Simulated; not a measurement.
# CsNa2: one candidate structure, part 2 of 3

Where does CsNa2 go from the start given, anatase type (I4_1/amd, No. 141)?

DFT PBE, scalar-relativistic, plane waves, PAW.

## (4) Full relaxation

Input file input.yaml:

```yaml
crystal:
  lattice:
    - [-3.4404765094, 3.4404765094, 7.8513425422]
    - [3.4404765094, -3.4404765094, 7.8513425422]
    - [3.4404765094, 3.4404765094, -7.8513425422]
  atoms:
    - { symbol: Cs, position: [0.0, 0.0, 0.0] }
    - { symbol: Cs, position: [0.75, 0.25, 0.5] }
    - { symbol: Na, position: [0.3959438987, 0.3959438987, 0.0] }
    - { symbol: Na, position: [0.1459438987, 0.6459438987, 0.5] }
    - { symbol: Na, position: [0.3540561013, 0.8540561013, 0.5] }
    - { symbol: Na, position: [0.6040561013, 0.6040561013, 0.0] }
basis:
  ecutwfc: 420
kpoints:
  mp_grid: { grid: [8, 8, 8] }
hamiltonian:
  xc: pbe
scf:
  occupations: { method: gaussian, width: 0.1 }
output:
  forces: true
  stress: true
  eigenvalues: true
relax:
  adjacent_minimum: "off"
  f_tol: 0.01
  max_steps: 80
  cell: { stress_tol: 0.05 }
```

Run with:

```console
dft run input.yaml --threads 1 --pin off --max-ram 2560MiB --backend cpu --events-out ev --progress --plain --runs-dir out
```

The log of the run:

```text
Warning: RAYON_NUM_THREADS=1 ignored (pool sized by the plan → 1); use --threads N
Engine: dft, aarch64-unknown-linux-gnu
Pseudopotentials: kind: paw
Pseudopotential: Cs, paw, valence charge 9, recommended cutoff 420 eV (normal), Cs.paw
Pseudopotential: Na, paw, valence charge 9, recommended cutoff 420 eV (normal), Na.paw
Functional definition: PBE
  parameter kappa = 0.804
  parameter beta = 0.06672455060314922
  exchange = pbe_x(kappa = kappa, mu = beta*pi^2/3)
  correlation = pbe_c(beta = beta)
Crystal: 6 atoms, lattice volume = 371.742 Å³
Basis set: ecut = 420 eV, 7295 PW (Γ), exchange–correlation on 128×128×128 points (8 copies of the dense FFT grid, shifted against one another)
Bands: 33, of which v1, the nominal top of the filled ones, is band 27 counted from 1 (26 counted from 0)
Symmetry: 16 space group operations
Space group: I41/amd (ITA 141), of the structure as read, at distance tolerance 7.2e-5 Å
k-points: 59 of 512
Non-local potential: Cs, projectors of the file, l = 0: 3, l = 1: 2, l = 2: 2, l = 3: 2
Non-local potential: Na, projectors of the file, l = 0: 3, l = 1: 2, l = 2: 1
PAW form: soft (Blöchl's): semilocal exchange-correlation on the pseudo side does not see the compensation charge
PAW one-centre angular grid: Cs, 194 points (default); XC on 64 Gauss nodes
PAW one-centre angular grid: Na, 110 points (default); XC on 64 Gauss nodes
Initial density: superposition of atomic densities (neutral atoms: chi_scale 0, normalization atom), corrected by the library's trained network
Initial wavefunctions: pseudopotential atomic-orbital guess
Functional: x = pbe(κ = 0.804, μ = 0.2195149727645171), c = pbe(β = 0.06672455060314922)
SCF iter   1: F=—  HF=-17286.693719 eV  |F-HF|=—  |Δ(HF+E_count)|=         —  Δρ=1.63e-3  dr2=5.93e-2  ethr=1.77e-3  ⟨swp⟩=8.8  Hψ=9100  notcnv=0
preconditioner: auto → Kerker (q_TF=auto, 1.978 Å⁻¹)  [metal: Δε(μ)=0.019 eV  Ē_g=2.127 eV  σ=0.100 eV  W_gap=0.11  n_scr=36 (ndim 8)  ℏωp=4.7 eV  f_vac=0.000  D(μ)=4.14/eV (n_scr^D=14)]
SCF iter   2: F=—  HF=-17286.686041 eV  |F-HF|=—  |Δ(HF+E_count)|=   7.68e-3  Δρ=1.16e-3  dr2=3.66e-2  ethr=1.10e-4  ⟨swp⟩=1.4  Hψ=2444  notcnv=0
SCF iter   3: F=—  HF=-17286.676217 eV  |F-HF|=—  |Δ(HF+E_count)|=   9.82e-3  Δρ=8.18e-4  dr2=8.17e-3  ethr=6.78e-5  ⟨swp⟩=2.0  Hψ=2070  notcnv=0
SCF iter   4: F=—  HF=-17286.672850 eV  |F-HF|=—  |Δ(HF+E_count)|=   3.37e-3  Δρ=3.29e-4  dr2=5.74e-4  ethr=1.51e-5  ⟨swp⟩=3.0  Hψ=3487  notcnv=0
SCF iter   5: F=—  HF=-17286.672948 eV  |F-HF|=—  |Δ(HF+E_count)|=   9.80e-5  Δρ=1.84e-4  dr2=7.45e-5  ethr=1.06e-6  ⟨swp⟩=2.0  Hψ=3301  notcnv=0
SCF iter   6: F=—  HF=-17286.672997 eV  |F-HF|=—  |Δ(HF+E_count)|=   4.88e-5  Δρ=3.34e-5  dr2=9.54e-6  ethr=1.38e-7  ⟨swp⟩=2.0  Hψ=3551  notcnv=0  defer=42
SCF iter   7: F=—  HF=-17286.673002 eV  |F-HF|=—  |Δ(HF+E_count)|=   5.33e-6  Δρ=9.81e-6  dr2=8.12e-7  ethr=1.77e-8  ⟨swp⟩=2.0  Hψ=2084  notcnv=0  defer=42
SCF iter   8: F=-17286.673003 eV  HF=-17286.673003 eV  |F-HF|=1.32e-8  |Δ(HF+E_count)|=   2.83e-7  Δρ=2.62e-6  dr2=5.89e-8  ethr=1.85e-10  ⟨swp⟩=10.6  Hψ=10752  notcnv=0
SCF 1 converged in 8 iterations: F = -17286.673003 eV  dr2 = 5.89e-8
relax step   1: F+E_penalty+E_count = -17286.67300267 eV  Δ(F+E_penalty+E_count) = +0.000e0 eV  max|allowed force component| = 1.495e-2 eV/Å  Δτ_max = 0.0000 Å  P = +0.115 GPa  Ω = 371.742 Å³  (8 SCF iters, dr2 threshold 1.00e-7 eV, accepted)
Crystal: 6 atoms, lattice volume = 373.478 Å³
Basis set: ecut = 420 eV, 7343 PW (Γ), exchange–correlation on 128×128×128 points (8 copies of the dense FFT grid, shifted against one another)
Initial density: handed on by an earlier stage of this run
Initial wavefunctions: those handed on with the density
iter 1 solved again at ethr=3.99e-7 eV; its pass at ethr=3.10e-3 eV (dr2=2.15e-4 eV) is discarded
SCF iter   1: F=—  HF=-17286.676679 eV  |F-HF|=—  |Δ(HF+E_count)|=         —  Δρ=5.95e-5  dr2=3.53e-5  ethr=3.99e-7  ⟨swp⟩=3.1  Hψ=10787  notcnv=0
preconditioner: auto → Kerker (q_TF=auto, 1.977 Å⁻¹)  [metal: Δε(μ)=0.010 eV  Ē_g=2.082 eV  σ=0.100 eV  W_gap=0.06  n_scr=36 (ndim 8)  ℏωp=4.7 eV  f_vac=0.000  D(μ)=4.20/eV (n_scr^D=14)]
SCF iter   2: F=—  HF=-17286.676674 eV  |F-HF|=—  |Δ(HF+E_count)|=   4.65e-6  Δρ=4.03e-5  dr2=1.92e-5  ethr=6.54e-8  ⟨swp⟩=1.1  Hψ=1951  notcnv=0
SCF iter   3: F=—  HF=-17286.676673 eV  |F-HF|=—  |Δ(HF+E_count)|=   1.68e-6  Δρ=2.00e-5  dr2=2.56e-6  ethr=3.55e-8  ⟨swp⟩=2.4  Hψ=2742  notcnv=0
SCF iter   4: F=—  HF=-17286.676672 eV  |F-HF|=—  |Δ(HF+E_count)|=   4.17e-7  Δρ=7.47e-6  dr2=2.69e-7  ethr=4.74e-9  ⟨swp⟩=2.0  Hψ=3303  notcnv=0
SCF iter   5: F=-17286.676672 eV  HF=-17286.676672 eV  |F-HF|=1.62e-8  |Δ(HF+E_count)|=   7.53e-8  Δρ=2.65e-6  dr2=2.87e-8  ethr=3.99e-10  ⟨swp⟩=6.3  Hψ=7801  notcnv=0
SCF 2 converged in 5 iterations: F = -17286.676672 eV  dr2 = 2.87e-8
relax step   2: F+E_penalty+E_count = -17286.67667217 eV  Δ(F+E_penalty+E_count) = -3.670e-3 eV  max|allowed force component| = 9.414e-3 eV/Å  Δτ_max = 0.0035 Å  P = +0.101 GPa  Ω = 373.478 Å³  energy of the carried Pulay correction = -9.380e-6 eV  (5 SCF iters, dr2 threshold 2.16e-7 eV, accepted)
Crystal: 6 atoms, lattice volume = 386.014 Å³
Basis set: ecut = 420 eV, 7535 PW (Γ), exchange–correlation on 128×128×128 points (8 copies of the dense FFT grid, shifted against one another)
iter 1 solved again at ethr=4.64e-6 eV; its pass at ethr=3.10e-3 eV (dr2=2.50e-3 eV) is discarded
SCF iter   1: F=—  HF=-17286.705707 eV  |F-HF|=—  |Δ(HF+E_count)|=         —  Δρ=5.43e-4  dr2=2.71e-3  ethr=4.64e-6  ⟨swp⟩=2.8  Hψ=11948  notcnv=0
preconditioner: auto → Kerker (q_TF=auto, 1.966 Å⁻¹)  [metal: Δε(μ)=0.021 eV  Ē_g=2.053 eV  σ=0.100 eV  W_gap=0.12  n_scr=36 (ndim 8)  ℏωp=4.6 eV  f_vac=0.000  D(μ)=4.35/eV (n_scr^D=14)]
SCF iter   2: F=—  HF=-17286.705452 eV  |F-HF|=—  |Δ(HF+E_count)|=   2.55e-4  Δρ=3.53e-4  dr2=1.43e-3  ethr=4.64e-6  ⟨swp⟩=1.0  Hψ=1947  notcnv=0
SCF iter   3: F=—  HF=-17286.705277 eV  |F-HF|=—  |Δ(HF+E_count)|=   1.75e-4  Δρ=1.02e-4  dr2=1.20e-4  ethr=2.64e-6  ⟨swp⟩=2.0  Hψ=2263  notcnv=0
SCF iter   4: F=—  HF=-17286.705352 eV  |F-HF|=—  |Δ(HF+E_count)|=   7.52e-5  Δρ=4.57e-5  dr2=1.21e-5  ethr=2.23e-7  ⟨swp⟩=2.0  Hψ=3301  notcnv=0
SCF iter   5: F=—  HF=-17286.705353 eV  |F-HF|=—  |Δ(HF+E_count)|=   5.84e-7  Δρ=1.23e-5  dr2=1.95e-6  ethr=2.25e-8  ⟨swp⟩=2.0  Hψ=3301  notcnv=0
SCF iter   6: F=—  HF=-17286.705353 eV  |F-HF|=—  |Δ(HF+E_count)|=   2.04e-7  Δρ=4.15e-6  dr2=2.28e-7  ethr=3.60e-9  ⟨swp⟩=2.0  Hψ=2135  notcnv=0
SCF iter   7: F=-17286.705353 eV  HF=-17286.705353 eV  |F-HF|=5.81e-9  |Δ(HF+E_count)|=   1.55e-9  Δρ=1.35e-6  dr2=1.71e-8  ethr=3.56e-10  ⟨swp⟩=7.3  Hψ=8379  notcnv=0
SCF 3 converged in 7 iterations: F = -17286.705353 eV  dr2 = 1.71e-8
relax step   3: F+E_penalty+E_count = -17286.70535305 eV  Δ(F+E_penalty+E_count) = -2.868e-2 eV  max|allowed force component| = 6.891e-3 eV/Å  Δτ_max = 0.0487 Å  P = +0.007 GPa  Ω = 386.014 Å³  energy of the carried Pulay correction = -7.583e-5 eV  (7 SCF iters, dr2 threshold 1.92e-7 eV, accepted)
[... from here on, the SCF cycles and remarks between the steps are left out ...]
relax step   4: F+E_penalty+E_count = -17286.73616602 eV  Δ(F+E_penalty+E_count) = -3.081e-2 eV  max|allowed force component| = 6.281e-3 eV/Å  Δτ_max = 0.0579 Å  P = -0.053 GPa  Ω = 393.777 Å³  energy of the carried Pulay correction = -1.159e-4 eV  (7 SCF iters, dr2 threshold 1.11e-7 eV, accepted)
relax step   5: F+E_penalty+E_count = -17286.76629299 eV  Δ(F+E_penalty+E_count) = -3.013e-2 eV  max|allowed force component| = 1.904e-4 eV/Å  Δτ_max = 0.0579 Å  P = -0.120 GPa  Ω = 399.050 Å³  energy of the carried Pulay correction = -1.426e-4 eV  (7 SCF iters, dr2 threshold 7.64e-8 eV, accepted)
relax step   6: F+E_penalty+E_count = -17286.79718688 eV  Δ(F+E_penalty+E_count) = -3.089e-2 eV  max|allowed force component| = 7.440e-3 eV/Å  Δτ_max = 0.0488 Å  P = -0.158 GPa  Ω = 395.483 Å³  energy of the carried Pulay correction = -1.246e-4 eV  (7 SCF iters, dr2 threshold 1.27e-7 eV, accepted)
relax step   7: F+E_penalty+E_count = -17286.81499469 eV  Δ(F+E_penalty+E_count) = -1.781e-2 eV  max|allowed force component| = 1.413e-2 eV/Å  Δτ_max = 0.0216 Å  P = -0.005 GPa  Ω = 377.595 Å³  energy of the carried Pulay correction = -3.145e-5 eV  (6 SCF iters, dr2 threshold 1.07e-7 eV, accepted)
relax step   8: F+E_penalty+E_count = -17286.81284185 eV  Δ(F+E_penalty+E_count) = +2.153e-3 eV  max|allowed force component| = 4.495e-2 eV/Å  Δτ_max = 0.0749 Å  P = -0.048 GPa  Ω = 369.865 Å³  energy of the carried Pulay correction = +1.019e-5 eV  (8 SCF iters, dr2 threshold 1.25e-8 eV, rejected (line search))
relax step   9: F+E_penalty+E_count = -17286.81919693 eV  Δ(F+E_penalty+E_count) = -4.202e-3 eV  max|allowed force component| = 1.294e-2 eV/Å  Δτ_max = 0.0231 Å  P = +0.001 GPa  Ω = 372.112 Å³  energy of the carried Pulay correction = -2.006e-6 eV  (9 SCF iters, accepted)
relax step  10: F+E_penalty+E_count = -17286.81944406 eV  Δ(F+E_penalty+E_count) = -2.471e-4 eV  max|allowed force component| = 2.426e-3 eV/Å  Δτ_max = 0.0077 Å  P = -0.001 GPa  Ω = 371.896 Å³  energy of the carried Pulay correction = -8.366e-7 eV  (5 SCF iters, dr2 threshold 1.05e-8 eV, accepted)
relax step  11: F+E_penalty+E_count = -17286.85995051 eV  Δ(F+E_penalty+E_count) = -4.051e-2 eV  max|allowed force component| = 2.415e-3 eV/Å  Δτ_max = 0.0000 Å  P = +0.165 GPa  Ω = 371.896 Å³  stress off target by 4.43e-1 GPa  SCF on the basis re-selected at this cell (its energy is not comparable with the rows above)  (10 SCF iters)
relax step  12: F+E_penalty+E_count = -17286.88768832 eV  Δ(F+E_penalty+E_count) = -2.774e-2 eV  max|allowed force component| = 8.964e-3 eV/Å  Δτ_max = 0.0197 Å  P = +0.106 GPa  Ω = 376.038 Å³  energy of the carried Pulay correction = -1.557e-5 eV  (6 SCF iters, dr2 threshold 4.91e-7 eV, accepted)
relax step  13: F+E_penalty+E_count = -17286.91553325 eV  Δ(F+E_penalty+E_count) = -2.784e-2 eV  max|allowed force component| = 5.265e-3 eV/Å  Δτ_max = 0.0356 Å  P = +0.054 GPa  Ω = 378.751 Å³  energy of the carried Pulay correction = -2.131e-5 eV  (6 SCF iters, dr2 threshold 2.89e-7 eV, accepted)
relax step  14: F+E_penalty+E_count = -17286.92894273 eV  Δ(F+E_penalty+E_count) = -1.341e-2 eV  max|allowed force component| = 8.425e-3 eV/Å  Δτ_max = 0.0233 Å  P = +0.020 GPa  Ω = 379.348 Å³  energy of the carried Pulay correction = -1.599e-5 eV  (6 SCF iters, dr2 threshold 1.26e-7 eV, accepted)
relax step  15: F+E_penalty+E_count = -17286.92968679 eV  Δ(F+E_penalty+E_count) = -7.441e-4 eV  max|allowed force component| = 8.505e-4 eV/Å  Δτ_max = 0.0002 Å  P = +0.001 GPa  Ω = 380.309 Å³  energy of the carried Pulay correction = -1.854e-5 eV  (6 SCF iters, dr2 threshold 1.08e-8 eV, accepted)
Basis set: ecut = 420 eV, 7417 PW (Γ), exchange–correlation on 160×160×160 points (8 copies of the dense FFT grid, shifted against one another)
iter 1 solved again at ethr=1.60e-7 eV; its pass at ethr=3.10e-3 eV (dr2=8.67e-5 eV) is discarded
SCF iter   1: F=—  HF=-17286.924149 eV  |F-HF|=—  |Δ(HF+E_count)|=         —  Δρ=2.78e-4  dr2=1.79e-5  ethr=1.60e-7  ⟨swp⟩=4.2  Hψ=14329  notcnv=0
preconditioner: auto → Kerker (q_TF=auto, 1.971 Å⁻¹)  [metal: Δε(μ)=0.012 eV  Ē_g=2.077 eV  σ=0.100 eV  W_gap=0.07  n_scr=50 (ndim 8)  ℏωp=4.7 eV  f_vac=0.000  D(μ)=3.33/eV (n_scr^D=12)]
SCF iter   2: F=—  HF=-17286.930266 eV  |F-HF|=—  |Δ(HF+E_count)|=   6.12e-3  Δρ=1.39e-4  dr2=2.55e-6  ethr=3.32e-8  ⟨swp⟩=2.5  Hψ=3364  notcnv=0
SCF iter   3: F=—  HF=-17286.931877 eV  |F-HF|=—  |Δ(HF+E_count)|=   1.61e-3  Δρ=2.98e-5  dr2=3.81e-7  ethr=4.73e-9  ⟨swp⟩=3.0  Hψ=3738  notcnv=0
SCF iter   4: F=—  HF=-17286.931951 eV  |F-HF|=—  |Δ(HF+E_count)|=   7.38e-5  Δρ=4.35e-6  dr2=1.66e-7  ethr=7.06e-10  ⟨swp⟩=2.0  Hψ=3301  notcnv=0
SCF iter   5: F=—  HF=-17286.931952 eV  |F-HF|=—  |Δ(HF+E_count)|=   6.37e-7  Δρ=1.27e-6  dr2=3.28e-8  ethr=3.08e-10  ⟨swp⟩=2.0  Hψ=2123  notcnv=0
SCF iter   6: F=—  HF=-17286.931952 eV  |F-HF|=—  |Δ(HF+E_count)|=  8.55e-10  Δρ=4.80e-7  dr2=4.41e-9  ethr=6.07e-11  ⟨swp⟩=2.0  Hψ=2126  notcnv=0
SCF iter   7: F=—  HF=-17286.931952 eV  |F-HF|=—  |Δ(HF+E_count)|=  2.04e-10  Δρ=1.33e-7  dr2=2.97e-10  ethr=8.16e-12  ⟨swp⟩=2.0  Hψ=2139  notcnv=0
SCF iter   8: F=-17286.931952 eV  HF=-17286.931952 eV  |F-HF|=1.46e-11  |Δ(HF+E_count)|=  3.64e-12  Δρ=4.38e-8  dr2=1.28e-11  ethr=1.00e-12  ⟨swp⟩=6.0  Hψ=6987  notcnv=0
SCF 16 converged in 8 iterations: F = -17286.931952 eV  dr2 = 1.28e-11
relax step  16: F+E_penalty+E_count = -17286.93195182 eV  Δ(F+E_penalty+E_count) = -2.265e-3 eV  max|allowed force component| = 8.373e-4 eV/Å  Δτ_max = 0.0000 Å  P = +0.019 GPa  Ω = 380.309 Å³  stress off target by 4.16e-2 GPa  SCF on the basis re-selected at this cell (its energy is not comparable with the rows above)  (8 SCF iters)
basis re-selected at this cell: Δ(F+E_penalty+E_count) = -2.265e-3 eV, ΔP = +0.018 GPa vs the last step (what re-selecting the basis moved, of the pressure what is left beyond the Pulay correction that the steps carried, after the strain that the cell walked since its last selection, with what the two solves' SCF thresholds leave and, on support functions, any second-order correction that the steps lacked; it is no measure of the basis error at this ecutwfc). The dense FFT grid was sized anew with the basis: this SCF ran on 80×80×80 points, the steps before it on 72×72×72, so part of this shift can come from that change (see relax.cell in the input reference). This SCF's stress stands 4.16e-2 GPa from its target on what of the cell is left free (relax.cell.stress_tol is 5.00e-2 GPa) and its largest allowed force component is 8.37e-4 eV/Å (relax.f_tol is 1.00e-2 eV/Å): within both
SCF converged after 8 iterations
Free energy (F): -17286.931952 eV
Harris-Foulkes:  -17286.931952 eV  (|F-HF|=1.46e-11)
Internal energy: -17286.915330 eV  (E = F + TS)
E sigma→0 (E₀):  -17286.923641 eV
Entropy (-TS):   -0.016622 eV (-2.770 meV/atom)
Fermi energy:    1.878793 eV
--- Per-component energies (eV) ---
  E_band       = -1149.756619
  E_kinetic    = 762.574502
  E_local      = -7067.101382  (includes V_loc(G=0)·N_el)
  E_nonlocal   = 520.745372
  E_hartree    = 2640.809652
  E_xc         = -499.028826
  E_vxc        = -446.041623  (∫ρ·V_xc dr)
  E_paw        = -11186.215977  (= ΣΔE_a)
  E_vpaw       = -201.552599  (= ΣTr[D̂ρ^β])
  E_aug_tail   = -0.000124  (compensation charges beyond the density's cutoff)
  E_ewald      = -2458.698548
  E_smearing   = -0.016622  (= −TS)
  E_closure    = -0.000000  (closes the sum)
  Σ components = -17286.931952   (vs F -17286.931952, Δ=0.00e0)
--- Forces (eV/Å), atoms counted from 1 ---
  atom   1  Cs     0.00000000     0.00000000     0.00000000
  atom   2  Cs     0.00000000     0.00000000     0.00000000
  atom   3  Na     0.00000000    -0.00000000    -0.00083735
  atom   4  Na     0.00000000     0.00000000    -0.00083735
  atom   5  Na     0.00000000    -0.00000000     0.00083735
  atom   6  Na     0.00000000     0.00000000     0.00083735
  max |Σ_I F_I| component: 4.34e-19 eV/Å
--- Stress (GPa, compression-positive) ---
        0.008110      -0.000000       0.000000
       -0.000000       0.008110       0.000000
        0.000000      -0.000000       0.041585
  P = ⅓ Tr σ = 0.0193 GPa (0.193 kbar)
--- Band table (eV; the first three rows and the last of 59) ---
  k-point 0: bands = ["-51.3398", "-51.3391", "-51.3382", "-51.3376", "-23.2720", "-23.2720", "-23.2698", "-23.2698", "-23.2681", "-23.2660", "-23.2660", "-23.2607", "-23.2526", "-23.2475", "-23.2475", "-23.2451", "-21.5222", "-21.5215", "-8.3690", "-8.3346", "-8.3260", "-8.3260", "-8.3244", "-8.3244", "-0.4985", "0.8627", "0.8959", "3.2657", "3.3496", "3.3527", "3.7683", "3.7683", "3.8261"]
  k-point 1: bands = ["-51.3397", "-51.3391", "-51.3383", "-51.3376", "-23.2721", "-23.2716", "-23.2696", "-23.2696", "-23.2684", "-23.2662", "-23.2661", "-23.2600", "-23.2543", "-23.2479", "-23.2465", "-23.2449", "-21.5220", "-21.5213", "-8.3665", "-8.3362", "-8.3308", "-8.3298", "-8.3291", "-8.3289", "-0.3412", "0.9368", "1.0598", "2.9467", "3.0860", "3.0935", "3.1032", "3.7209", "4.0507"]
  k-point 2: bands = ["-51.3395", "-51.3389", "-51.3385", "-51.3378", "-23.2722", "-23.2702", "-23.2695", "-23.2693", "-23.2690", "-23.2666", "-23.2665", "-23.2580", "-23.2576", "-23.2490", "-23.2451", "-23.2445", "-21.5214", "-21.5210", "-8.3607", "-8.3445", "-8.3418", "-8.3418", "-8.3392", "-8.3329", "0.0956", "1.1677", "1.4398", "2.4380", "2.4709", "2.5970", "2.8380", "3.7260", "3.7653"]
  k-point 58: bands = ["-51.3395", "-51.3395", "-51.3378", "-51.3378", "-23.2722", "-23.2722", "-23.2695", "-23.2695", "-23.2661", "-23.2661", "-23.2653", "-23.2653", "-23.2480", "-23.2480", "-23.2475", "-23.2475", "-21.5219", "-21.5219", "-8.3519", "-8.3519", "-8.3280", "-8.3280", "-8.3225", "-8.3225", "-0.1292", "-0.1292", "2.2986", "2.2986", "3.2020", "3.2020", "3.7098", "3.7098", "3.8824"]
--- Relaxed structure (14 steps of the walk, 13 accepted, 2 SCFs on fresh bases) ---
  F+E_penalty+E_count = -17286.93195182 eV   max|allowed force component| = 8.373e-4 eV/Å   (the final SCF, on the basis selected at the relaxed cell)
  cell:  # Å, volume = 380.3085 Å³
    - [-2.962712968111219, 2.962712968111219, 10.831707888361395]
    - [2.962712968111219, -2.962712968111219, 10.831707888361395]
    - [2.962712968111219, 2.962712968111219, -10.831707888361395]
  atoms:
    - { symbol: Cs, position: [-4.413168097402478e-19, -4.413168097402485e-19, -1.2179805898625656e-33] }
    - { symbol: Cs, position: [0.75, 0.24999999999999997, 0.5] }
    - { symbol: Na, position: [0.4180981848185653, 0.4180981848185653, 1.647616734505019e-33] }
    - { symbol: Na, position: [0.16809818481856517, 0.6680981848185653, 0.5] }
    - { symbol: Na, position: [0.3319018151814346, 0.8319018151814346, 0.5] }
    - { symbol: Na, position: [0.5819018151814346, 0.5819018151814346, 2.2228352742762185e-33] }
```

It took 13 min on 1 thread of Arm Neoverse V1, shared host; peak memory 1.1 GiB.

Relaxation path:

| step | E - E(step 1) (eV/cell) | largest force component (eV/Å) | pressure (GPa) | volume (Å³) |
| --- | --- | --- | --- | --- |
| 1 | 0.0000 | 0.0149 | 0.11 | 371.74 |
| 2 | -0.0037 | 0.0094 | 0.10 | 373.48 |
| 3 | -0.0324 | 0.0069 | 0.01 | 386.01 |
| 4 | -0.0632 | 0.0063 | -0.05 | 393.78 |
| 5 | -0.0933 | 0.0002 | -0.12 | 399.05 |
| 6 | -0.1242 | 0.0074 | -0.16 | 395.48 |
| 7 | -0.1420 | 0.0141 | 0.00 | 377.60 |
| 8 | -0.1398 | 0.0449 | -0.05 | 369.87 |
| 9 | -0.1462 | 0.0129 | 0.00 | 372.11 |
| 10 | -0.1464 | 0.0024 | 0.00 | 371.90 |
| 11 | -0.1869 | 0.0024 | 0.17 | 371.90 |
| 12 | -0.2147 | 0.0090 | 0.11 | 376.04 |
| 13 | -0.2425 | 0.0053 | 0.05 | 378.75 |
| 14 | -0.2559 | 0.0084 | 0.02 | 379.35 |
| 15 | -0.2567 | 0.0009 | 0.00 | 380.31 |
| 16 | -0.2589 | 0.0008 | 0.02 | 380.31 |

Step 1 is the start. Steps 11, 16 each repeat the geometry before them on a plane-wave basis chosen anew, so the energy can jump there without any move. Step 8 was tried and not accepted.

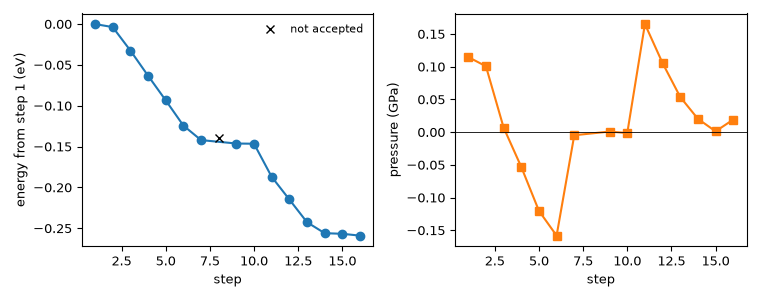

Energy and pressure along the relaxation.

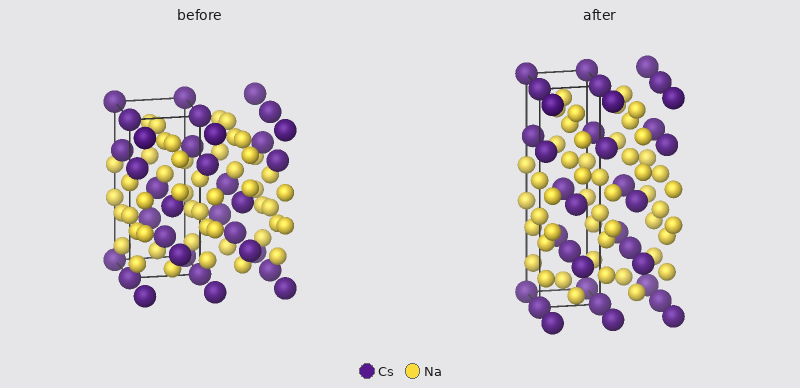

Before and after, at one scale.

Lengths and angles in the start's conventional setting:

|  | before | after | change |
| --- | --- | --- | --- |
| a (Å) | 6.881 | 5.925 | -13.9 % |
| b (Å) | 6.881 | 5.925 | -13.9 % |
| c (Å) | 15.703 | 21.663 | +38.0 % |
| volume (Å³/atom) | 61.96 | 63.38 | +2.3 % |
| shortest distance (Å) | 3.268 | 3.502 | +7.2 % |
| space group (0.01 Å) | I4_1/amd | I4_1/amd | same |

Forces and stress were held to the start's 16 operations: a distortion of lower symmetry was not tested.

(Part 2 of 3 ends here.)
